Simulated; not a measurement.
# MoW2S6: single-point calculation

MoW2S6 (9 atoms in the cell), computed with DFT, PBE, plane waves, PAW.

The structure was made by a generator, so it may or may not be a known phase. The run did not end well. Figures and captions count atoms from 1; the log counts them from 0 in places.

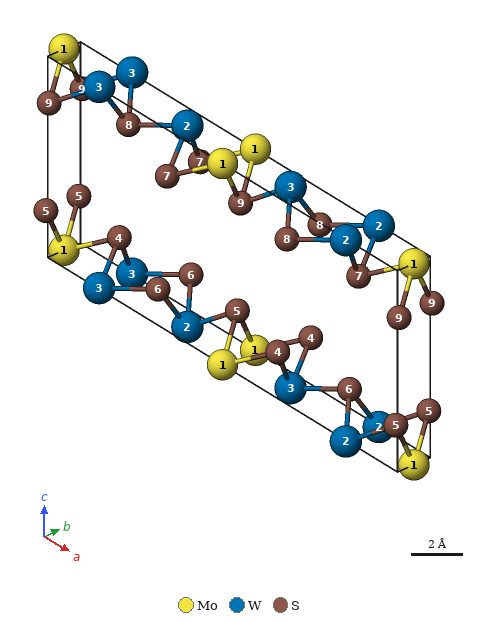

The input geometry (ball-and-stick view of the cell 2 times as large as that of the calculation, set on its symmetry axes, seen slightly off an axis; atoms are numbered from 1 in the order of the input). An atom can appear more than once, as a periodic image. Near neighbours in the periodic cell (some may lie outside the picture): Mo has 6 S at 2.48 to 2.49 Å; W has 6 S at 2.31 to 2.55 Å; S has 1 Mo at 2.49 Å and 2 W at 2.39 Å; S has 2 Mo at 2.48 Å and 1 W at 2.31 Å; S has 3 W at 2.46 to 2.55 Å.

### The input
```yaml
crystal:
  lattice:
    - [8.4371747661, -1.6158702999, 0.0762877679]
    - [8.4371747661, 1.6158702999, 0.0762877679]
    - [-3.6512656714, 0.0, 7.2475781152]
  atoms:
    - { symbol: Mo, position: [0.5, 0.5, 0.0], spin: 0.2 }
    - { symbol: W, position: [0.8525318345, 0.8525318345, 0.9949530964], spin: 0.2 }
    - { symbol: W, position: [0.1474681655, 0.1474681655, 0.0050469036], spin: 0.2 }
    - { symbol: S, position: [0.6579396941, 0.6579396941, 0.2313525387], spin: 0.2 }
    - { symbol: S, position: [0.9953154708, 0.9953154708, 0.2276878175], spin: 0.2 }
    - { symbol: S, position: [0.3156559005, 0.3156559005, 0.1788978491], spin: 0.2 }
    - { symbol: S, position: [0.3420603059, 0.3420603059, 0.7686474613], spin: 0.2 }
    - { symbol: S, position: [0.6843440995, 0.6843440995, 0.8211021509], spin: 0.2 }
    - { symbol: S, position: [0.0046845292, 0.0046845292, 0.7723121825], spin: 0.2 }
basis:
  ecutwfc: 420
kpoints:
  mp_grid: { grid: [12, 12, 6] }
hamiltonian:
  xc: pbe
scf:
  occupations: { method: fermi_dirac, width: 0.15 }
  lower_state_search: standard
output:
  forces: true
  eigenvalues: true
  stress: true
magnetization:
  spin_polarized: true
```

Run as:
```bash
dft run input.yaml --threads 4 --pin off --max-ram 8192MiB --backend cpu --events-out ev --progress --plain --runs-dir out
```

### Log
```
basis.fft_grid_basis auto: the FFT boxes are laid along the combinations [[1, -1, 0], [0, 1, 0], [0, 0, 1]] of the cell's own vectors, 3.232, 8.591 and 8.115 Å long. The dense box has 24×60×60 points. Along the cell's own vectors, as sized, it would have 60×60×60, 2.50 times as many. Of the 4 symmetry operations that the crystal satisfies within crystal.symmetry.tolerance (time reversal apart; of a slab, those that keep its plane) the dense box along the cell's own vectors carries 4, and the one as laid loses 2 of those. basis.fft_grid_basis: typed keeps the cell's own vectors: state it where this run's energies or levels are differenced outside the engine with another run's, or held beside a run that keeps those vectors.
band count auto-derived: 50 (N_el = 78.0; filled up to band 39; 49 by the electrons, moments and atoms)
Engine: dft, x86_64-unknown-linux-gnu
Pseudopotentials: kind: paw
Pseudopotential: Mo, paw, valence charge 14, recommended cutoff 420 eV (normal), Mo.paw
Pseudopotential: W, paw, valence charge 14, recommended cutoff 420 eV (normal), W.paw
Pseudopotential: S, paw, valence charge 6, recommended cutoff 420 eV (normal), S.paw
Functional definition: PBE
  parameter kappa = 0.804
  parameter beta = 0.06672455060314922
  exchange = pbe_x(kappa = kappa, mu = beta*pi^2/3)
  correlation = pbe_c(beta = beta)
Crystal: 9 atoms, lattice volume = 198.518 Å³
Basis set: ecut = 420 eV, 3897 PW (Γ), FFT grids on a1−a2, a2, a3, exchange–correlation on 48×120×120 points (8 copies of the dense FFT grid, shifted against one another)
Bands: 50, of which v1, the nominal top of the filled ones, is band 39 counted from 1 (38 counted from 0)
Symmetry: 4 space group operations
Space group: C2/m (ITA 12), of the structure as read, at distance tolerance 5.8e-5 Å
Magnetic group: BNS 12.58 (UNI 65), of the structure as read, at distance tolerance 5.8e-5 Å
k-points: 242 of 864
Non-local potential: Mo, projectors of the file, l = 0: 3, l = 1: 2, l = 2: 2, l = 3: 1
Non-local potential: W, projectors of the file, l = 0: 3, l = 1: 2, l = 2: 2, l = 3: 1
Non-local potential: S, projectors of the file, l = 0: 2, l = 1: 2, l = 2: 2
PAW form: soft (Blöchl's): semilocal exchange-correlation on the pseudo side does not see the compensation charge
PAW one-centre angular grid: Mo, 590 points (default); XC on 64 Gauss nodes
PAW one-centre angular grid: W, 590 points (default); XC on 64 Gauss nodes
PAW one-centre angular grid: S, 110 points (default); XC on 64 Gauss nodes
Initial density: superposition of atomic densities (chi_scale 0.1, normalization cell)
Starting moments: Σ|m| = 1.8 μB on 9 of 9 sites
Initial wavefunctions: pseudopotential atomic-orbital guess
Functional: x = pbe(κ = 0.804, μ = 0.2195149727645171), c = pbe(β = 0.06672455060314922)
SCF iter   1: F=—  HF=-31141.754026 eV  |F-HF|=—  |Δ(HF+E_count)|=         —  Δρ=2.30e-2 (↑2.30e-2 ↓2.29e-2)  dr2=4.88e0  dr2_m=6.68e-2  M=0.092 μB ∫|m|=0.106 μB  β_m=0.30  ethr=3.10e-3  ⟨swp⟩=6.6  Hψ=103880  notcnv=0
Mixer restart at iter 1: flushing history
preconditioner: auto → none  [metal: Δε(μ)=0.004 eV  Ē_g=8.394 eV  σ=0.150 eV  W_gap=0.01  n_scr=46 (ndim 8)  ℏωp=19.4 eV  f_vac=0.151  D(μ)=2.94/eV (n_scr^D=12)  sad-step TF]
SCF iter   2: F=—  HF=-31142.921155 eV  |F-HF|=—  |Δ(HF+E_count)|=    1.17e0  Δρ=1.71e-2 (↑1.70e-2 ↓1.71e-2)  dr2=2.73e0  dr2_m=3.42e-2  M=0.069 μB ∫|m|=0.079 μB  β_m=0.65  ethr=3.10e-3  ⟨swp⟩=2.0  Hψ=32080  notcnv=0
SCF iter   3: F=—  HF=-31143.990857 eV  |F-HF|=—  |Δ(HF+E_count)|=    1.07e0  Δρ=3.29e-3 (↑3.29e-3 ↓3.25e-3)  dr2=1.94e-1  dr2_m=4.02e-5  M=0.003 μB ∫|m|=0.008 μB  β_m=0.59  ethr=3.10e-3  ⟨swp⟩=3.2  Hψ=47866  notcnv=0
SCF iter   4: F=—  HF=-31143.959038 eV  |F-HF|=—  |Δ(HF+E_count)|=   3.18e-2  Δρ=1.94e-3 (↑1.94e-3 ↓1.94e-3)  dr2=7.67e-2  dr2_m=1.68e-5  M=0.003 μB ∫|m|=0.007 μB  β_m=0.52  ethr=2.49e-4  ⟨swp⟩=2.1  Hψ=43421  notcnv=0
SCF iter   5: F=—  HF=-31143.965427 eV  |F-HF|=—  |Δ(HF+E_count)|=   6.39e-3  Δρ=8.36e-4 (↑8.36e-4 ↓8.15e-4)  dr2=9.28e-3  dr2_m=8.91e-6  M=0.003 μB ∫|m|=0.005 μB  β_m=0.49  ethr=9.83e-5  ⟨swp⟩=2.0  Hψ=34159  notcnv=0
SCF iter   6: F=—  HF=-31143.967233 eV  |F-HF|=—  |Δ(HF+E_count)|=   1.81e-3  Δρ=2.81e-4 (↑2.81e-4 ↓2.66e-4)  dr2=8.93e-4  dr2_m=6.49e-6  M=0.002 μB ∫|m|=0.003 μB  β_m=0.50  ethr=1.19e-5  ⟨swp⟩=2.0  Hψ=38944  notcnv=0
SCF iter   7: F=—  HF=-31143.967166 eV  |F-HF|=—  |Δ(HF+E_count)|=   6.69e-5  Δρ=1.10e-4 (↑1.08e-4 ↓1.10e-4)  dr2=2.65e-4  dr2_m=8.72e-7  M=0.001 μB ∫|m|=0.002 μB  β_m=0.48  ethr=1.15e-6  ⟨swp⟩=2.0  Hψ=35085  notcnv=0
SCF iter   8: F=—  HF=-31143.967304 eV  |F-HF|=—  |Δ(HF+E_count)|=   1.37e-4  Δρ=5.87e-5 (↑5.35e-5 ↓5.87e-5)  dr2=6.02e-5  dr2_m=4.25e-7  M=0.001 μB ∫|m|=0.001 μB  β_m=0.42  ethr=3.40e-7  ⟨swp⟩=2.0  Hψ=34664  notcnv=0
SCF iter   9: F=—  HF=-31143.967343 eV  |F-HF|=—  |Δ(HF+E_count)|=   3.90e-5  Δρ=3.01e-5 (↑2.58e-5 ↓3.01e-5)  dr2=8.14e-6  dr2_m=1.86e-7  M=0.000 μB ∫|m|=0.001 μB  β_m=0.49  ethr=7.72e-8  ⟨swp⟩=2.0  Hψ=32954  notcnv=0
SCF iter  10: F=—  HF=-31143.967363 eV  |F-HF|=—  |Δ(HF+E_count)|=   2.01e-5  Δρ=1.16e-5 (↑7.90e-6 ↓1.16e-5)  dr2=9.51e-7  dr2_m=5.65e-8  M=0.000 μB ∫|m|=0.000 μB  β_m=0.48  ethr=1.04e-8  ⟨swp⟩=2.3  Hψ=40269  notcnv=0
SCF iter  11: F=—  HF=-31143.967364 eV  |F-HF|=—  |Δ(HF+E_count)|=   1.09e-6  Δρ=5.12e-6 (↑3.69e-6 ↓5.12e-6)  dr2=8.40e-8  dr2_m=2.06e-8  M=0.000 μB ∫|m|=0.000 μB  β_m=0.54  ethr=1.22e-9  ⟨swp⟩=2.3  Hψ=41795  notcnv=0
SCF iter  12: F=—  HF=-31143.967364 eV  |F-HF|=—  |Δ(HF+E_count)|=   6.46e-8  Δρ=2.16e-6 (↑2.16e-6 ↓1.84e-6)  dr2=1.50e-8  dr2_m=4.61e-9  M=0.000 μB ∫|m|=0.000 μB  β_m=0.58  ethr=1.08e-10  ⟨swp⟩=2.4  Hψ=42589  notcnv=0
SCF iter  13: F=—  HF=-31143.967364 eV  |F-HF|=—  |Δ(HF+E_count)|=   1.99e-8  Δρ=1.10e-6 (↑7.57e-7 ↓1.10e-6)  dr2=3.44e-9  dr2_m=1.37e-9  M=0.000 μB ∫|m|=0.000 μB  β_m=0.58  ethr=1.93e-11  ⟨swp⟩=2.1  Hψ=39933  notcnv=0
SCF iter  14: F=—  HF=-31143.967364 eV  |F-HF|=—  |Δ(HF+E_count)|=  7.71e-10  Δρ=4.91e-7 (↑4.91e-7 ↓3.36e-7)  dr2=5.61e-10  dr2_m=2.73e-10  M=0.000 μB ∫|m|=0.000 μB  β_m=0.64  ethr=4.41e-12  ⟨swp⟩=2.0  Hψ=39698  notcnv=0
SCF iter  15: F=-31143.967364 eV  HF=-31143.967364 eV  |F-HF|=5.53e-10  |Δ(HF+E_count)|=  4.91e-10  Δρ=2.50e-7 (↑2.50e-7 ↓1.40e-7)  dr2=6.34e-10  dr2_m=3.06e-11  M=0.000 μB ∫|m|=0.000 μB  ethr=1.00e-12  ⟨swp⟩=2.0  Hψ=69290  notcnv=0
SCF 1 converged in 15 iterations: F = -31143.967364 eV  dr2 = 6.34e-10
  greatest PAW one-centre occupation: 1.000 electrons in one spin orbital (limit 2), on the W atom at site 2 (counted from 0), in its partial waves of l = 0
Bands: 51, of which v1, the nominal top of the filled ones, is band 39 counted from 1 (38 counted from 0)
Starting moments: Σ|m| = 3 μB on 3 of 9 sites
SCF iter   1: F=—  HF=-31146.022139 eV  |F-HF|=—  |Δ(HF+E_count)|=         —  Δρ=4.57e-2 (↑4.57e-2 ↓2.62e-2)  dr2=1.16e1  dr2_m=8.85e-1  M=0.466 μB ∫|m|=0.805 μB  β_m=0.30  ethr=3.10e-3  ⟨swp⟩=7.0  Hψ=106927  notcnv=0
preconditioner: auto → none  [metal: Δε(μ)=0.004 eV  Ē_g=8.729 eV  σ=0.150 eV  W_gap=0.01  n_scr=46 (ndim 8)  ℏωp=19.4 eV  f_vac=0.151  D(μ)=2.92/eV (n_scr^D=12)  sad-step TF]
SCF iter   2: F=—  HF=-31144.449315 eV  |F-HF|=—  |Δ(HF+E_count)|=    1.57e0  Δρ=2.70e-2 (↑2.70e-2 ↓1.82e-2)  dr2=2.45e0  dr2_m=4.60e-1  M=0.372 μB ∫|m|=0.719 μB  β_m=0.30  ethr=3.10e-3  ⟨swp⟩=3.1  Hψ=50861  notcnv=0
SCF iter   3: F=—  HF=-31144.118758 eV  |F-HF|=—  |Δ(HF+E_count)|=   3.31e-1  Δρ=1.86e-2 (↑1.86e-2 ↓1.39e-2)  dr2=2.90e0  dr2_m=2.46e-1  M=0.324 μB ∫|m|=0.614 μB  β_m=0.30  ethr=3.10e-3  ⟨swp⟩=2.3  Hψ=40809  notcnv=0
SCF iter   4: F=—  HF=-31143.979337 eV  |F-HF|=—  |Δ(HF+E_count)|=   1.39e-1  Δρ=1.13e-2 (↑1.13e-2 ↓1.11e-2)  dr2=9.51e-1  dr2_m=1.39e-1  M=0.232 μB ∫|m|=0.506 μB  β_m=0.30  ethr=3.10e-3  ⟨swp⟩=2.6  Hψ=35588  notcnv=0
SCF iter   5: F=—  HF=-31143.928777 eV  |F-HF|=—  |Δ(HF+E_count)|=   5.06e-2  Δρ=8.12e-3 (↑6.14e-3 ↓8.12e-3)  dr2=6.10e-2  dr2_m=7.53e-2  M=0.209 μB ∫|m|=0.433 μB  β_m=0.30  ethr=1.22e-3  ⟨swp⟩=1.9  Hψ=29523  notcnv=0
SCF iter   6: F=—  HF=-31143.945130 eV  |F-HF|=—  |Δ(HF+E_count)|=   1.64e-2  Δρ=5.49e-3 (↑5.49e-3 ↓4.51e-3)  dr2=2.45e-2  dr2_m=4.38e-2  M=0.170 μB ∫|m|=0.356 μB  β_m=0.30  ethr=7.82e-5  ⟨swp⟩=2.0  Hψ=39418  notcnv=0
WARN: an SCF from ferromagnetic starting moments (1.00, 1.00, 1.00, 0.00, 0.00, 0.00, 0.00, 0.00, 0.00 Bohr magnetons, atom by atom) cannot be judged, so that it is not known whether that order lies lower: a stop from outside ended the SCF from other starting moments: to have that work done, resume the run if its error leaves that work to a resume, else run the deck anew (in a new directory, if it sets checkpoint.write). To set out from that order, type those moments (crystal.atoms[].spin; where shells were raised to Hund's moment, beside crystal.symmetry.detect: false) under scf.lower_state_search: light
an SCF from antiferromagnetic starting moments (0.00, 1.00, -1.00, 0.00, 0.00, 0.00, 0.00, 0.00, 0.00 Bohr magnetons, atom by atom) was not made, so that it is not known whether that order lies lower: the list of such SCFs, or its reversals of layers alone, ended behind one ahead of it, such SCFs had taken the iterations that a run gives them, or a check or a look led the run to another state. To set out from that order, type those moments (crystal.atoms[].spin; where shells were raised to Hund's moment, beside crystal.symmetry.detect: false) under scf.lower_state_search: light
an SCF from ferrimagnetic starting moments (1.00, -1.00, -1.00, 0.00, 0.00, 0.00, 0.00, 0.00, 0.00 Bohr magnetons, atom by atom) was not made, so that it is not known whether that order lies lower: the list of such SCFs, or its reversals of layers alone, ended behind one ahead of it, such SCFs had taken the iterations that a run gives them, or a check or a look led the run to another state. To set out from that order, type those moments (crystal.atoms[].spin; where shells were raised to Hund's moment, beside crystal.symmetry.detect: false) under scf.lower_state_search: light
the search or the solves at the SCF's close seem to have found levels that the self-consistency loop had missed (the run counts 2). By its estimate they hold under 1e-12 electrons; where the run keeps them, the occupations were computed again with them
WARN: the starting moments were not kept: the SCF closed with an absolute magnetisation of 2.0e-5 μB, where they sum to 1.8 μB in size (9 sites). That is at most 0.1 of that sum. Measured as dr2_m measures the in/out step, that magnetisation stands 2.7e-11 eV from none, at or under the dr2_threshold of 1.0e-7 eV: it is no larger than a step whose dr2_m would equal this threshold. The system may hold no moment; this SCF shows only that its start led to no more than that. To try another start: raise the starting moments (crystal.atoms[].spin, magnetization.per_species, magnetization.initial_magnetization, or on a non-collinear deck that types none of these the spinor_matrix: blocks that start its atoms; where the total moment is fixed, keep their sum and leave initial_magnetization as it is; typed ones take the place of any that the run laid by itself, positive ones on a crystal's lanthanoids without a Hubbard term where scf.initial_density.shell_occupations: [] is typed) or, if the notice of its spin-set hold's release reads "site moments contracting" or "site moments show no strong build", lengthen the hold (scf.mixing.spin_hold: { on: { confirm: 4 } }). Each may lead to a state that holds a moment. A second SCF, from the converged charge density, with the starting moments and any scf.initial_density.shell_occupations laid on it anew, would have followed, and was not run: the deck does not ask for one (magnetization.retry_lost_moments is false, the default). To let it run, set magnetization.retry_lost_moments: true and run the deck again, where that key's refused combinations let it; where memory then withholds it, that run's warning says so.
SCF converged after 15 iterations
Magnetization: 0.0000 μB (39.0000 up, 39.0000 down)
Absolute magnetization: 0.0000 μB (∫|ρ↑−ρ↓|, with the PAW one-centre terms)
Spin contamination: 0.0000 ħ² per cell (⟨S²⟩ above its minimum at these occupations)
Per-site moments (μB) at R_I (Å): [(2.589684091867438e-6, 1.0238489837631162), (3.197074150022294e-6, 0.9542493916065347), (3.197074150033892e-6, 0.9542493916065342), (-6.1789404384049e-7, 0.9872817713515696), (-2.0963866981652476e-7, 0.9542493916065347), (-8.749284407546908e-7, 1.014407362466644), (-6.178940437942128e-7, 0.9872817713515696), (-8.749284407937015e-7, 1.0144073624666436), (-2.0963866978687797e-7, 0.9542493916065342)]
Free energy (F): -31143.967364 eV
Harris-Foulkes:  -31143.967364 eV  (|F-HF|=5.53e-10)
Internal energy: -31143.749646 eV  (E = F + TS)
E sigma→0 (E₀):  -31143.858505 eV
Entropy (-TS):   -0.217717 eV (-24.191 meV/atom)
Fermi energy:    8.257865 eV
--- Per-component energies (eV) ---
  E_band       = -773.943857
  E_kinetic    = 1981.868487
  E_local      = -8114.541848  (includes V_loc(G=0)·N_el)
  E_nonlocal   = 314.493510
  E_hartree    = 3348.917384
  E_xc         = -1299.344070
  E_vxc        = -1230.305115  (∫ρ·V_xc dr)
  E_paw        = -23927.643137  (= ΣΔE_a)
  E_vpaw       = -423.295325  (= ΣTr[D̂ρ^β])
  E_aug_tail   = -0.000058  (compensation charges beyond the density's cutoff)
  E_ewald      = -3447.499914
  E_smearing   = -0.217717  (= −TS)
  E_closure    = 0.000000  (closes the sum)
  Σ components = -31143.967364   (vs F -31143.967364, Δ=0.00e0)
--- Forces (eV/Å), atoms counted from 1 ---
  atom   1  Mo     0.00000000     0.00000000    -0.00000000
  atom   2  W     -0.00002098     0.00000000    -0.00015375
  atom   3  W      0.00002098    -0.00000000     0.00015375
  atom   4  S      0.00006146     0.00000000    -0.00039296
  atom   5  S     -0.00001488    -0.00000000    -0.00017270
  atom   6  S      0.00012166    -0.00000000    -0.00011589
  atom   7  S     -0.00006146    -0.00000000     0.00039296
  atom   8  S     -0.00012166     0.00000000     0.00011589
  atom   9  S      0.00001488     0.00000000     0.00017270
  max |Σ_I F_I| component: 1.08e-19 eV/Å
--- Stress (GPa, compression-positive) ---
       -0.000961      -0.000000       0.000782
       -0.000000      -0.001633      -0.000000
        0.000782      -0.000000      -0.001691
  P = ⅓ Tr σ = -0.0014 GPa (-0.014 kbar)
--- Band table (eV; the first three rows and the last of 484) ---
  k-point 0 ↑: bands = ["-66.5363", "-66.5359", "-53.1903", "-30.8395", "-30.8272", "-30.7677", "-30.7657", "-30.7143", "-30.7107", "-27.3669", "-27.2694", "-27.2008", "-6.6957", "-5.5477", "-5.3101", "-5.2191", "-4.9226", "-4.5344", "1.7294", "2.0072", "2.1868", "2.4879", "3.2242", "3.8765", "4.0227", "4.1985", "4.4092", "4.4963", "4.8416", "5.0901", "5.4691", "6.2672", "6.3440", "6.3565", "6.4322", "6.8402", "7.1137", "7.4833", "7.5460", "7.7679", "8.1021", "9.0536", "9.2136", "10.2529", "10.4467", "10.9032", "11.1520", "11.2944", "12.0302", "12.1605"]
  k-point 1 ↑: bands = ["-66.5363", "-66.5359", "-53.1903", "-30.8395", "-30.8272", "-30.7677", "-30.7657", "-30.7143", "-30.7107", "-27.3669", "-27.2694", "-27.2008", "-6.6900", "-5.5549", "-5.3088", "-5.2260", "-4.9202", "-4.5343", "1.7752", "2.0179", "2.1861", "2.5021", "3.2343", "3.8538", "3.9820", "4.1987", "4.4089", "4.4950", "4.8481", "5.0031", "5.4646", "6.2806", "6.3451", "6.3537", "6.3595", "6.8523", "7.2237", "7.4836", "7.5490", "7.7671", "8.1021", "9.0256", "9.2136", "10.2547", "10.4095", "10.9223", "11.1842", "11.2909", "12.0191", "12.1617"]
  k-point 2 ↑: bands = ["-66.5363", "-66.5359", "-53.1903", "-30.8395", "-30.8272", "-30.7677", "-30.7657", "-30.7143", "-30.7107", "-27.3669", "-27.2694", "-27.2008", "-6.6782", "-5.5694", "-5.3058", "-5.2407", "-4.9152", "-4.5343", "1.8736", "2.0399", "2.1862", "2.5283", "3.2580", "3.8064", "3.8987", "4.1992", "4.4082", "4.4922", "4.8299", "4.8612", "5.4538", "6.2113", "6.3489", "6.3494", "6.3639", "6.8747", "7.3876", "7.4842", "7.5456", "7.7654", "8.1016", "8.9839", "9.2137", "10.2582", "10.3295", "11.0187", "11.1814", "11.2843", "11.9993", "12.1614"]
  k-point 241 ↓: bands = ["-66.5363", "-66.5359", "-53.1903", "-30.8514", "-30.8153", "-30.7688", "-30.7645", "-30.7135", "-30.7113", "-27.3671", "-27.2694", "-27.2008", "-6.2847", "-6.2636", "-5.4041", "-5.1721", "-4.6010", "-4.4440", "1.1852", "2.1834", "2.4579", "2.8267", "3.1670", "3.3346", "4.1597", "4.3541", "4.4722", "4.5245", "4.5554", "5.6777", "5.6931", "5.7766", "6.0536", "6.1532", "6.6071", "6.8386", "7.0260", "7.3973", "7.5889", "8.0095", "8.1377", "9.5027", "9.6945", "9.7989", "10.2226", "10.5087", "11.0307", "11.7553", "11.9498", "12.0249"]
Error: SIGTERM received: cancelled ahead of the end of the searches for a lower state and the checks behind the self-consistent cycle: the result that stood is reported, with what was made of it, and may lie above the state on which the run would have ended. A resume of [file] goes on from the state saved last, or from a result that was left at `state.next`, and makes the searches and checks that nothing else bars: give the resume the same folder of runs
Name the folder of runs with --runs-dir
```

### What the run reported

| quantity | value |
| --- | --- |
| outcome | stopped at the time limit |
| space group (tolerance 0.01 Å) | C2/m (12) |
| electrons treated | 78 |
| free energy | −31143.9674 eV |
| Fermi energy | 8.258 eV |
| net moment of the cell | 0.00 μB |
| integrated absolute moment | 0.00 μB |
| pressure | 0.00 GPa |
| largest force (length of the vector) | under 0.001 eV/Å |
| hardware | 4 threads of Intel Xeon @ 2.50GHz (Skylake/Cascade Lake), 189 GiB of memory available, shared host |
| wall time | 6 min (CPU time 21 min) |
| peak memory | 2.9 GiB |

### What went wrong

Settings chosen away from the usual ones: scf.lower_state_search set to standard; magnetization set to {"spin_polarized": true}. The run was cut off by its time limit, so the output is incomplete. The program warns: another magnetic order may lie lower; some starting moments were not kept.
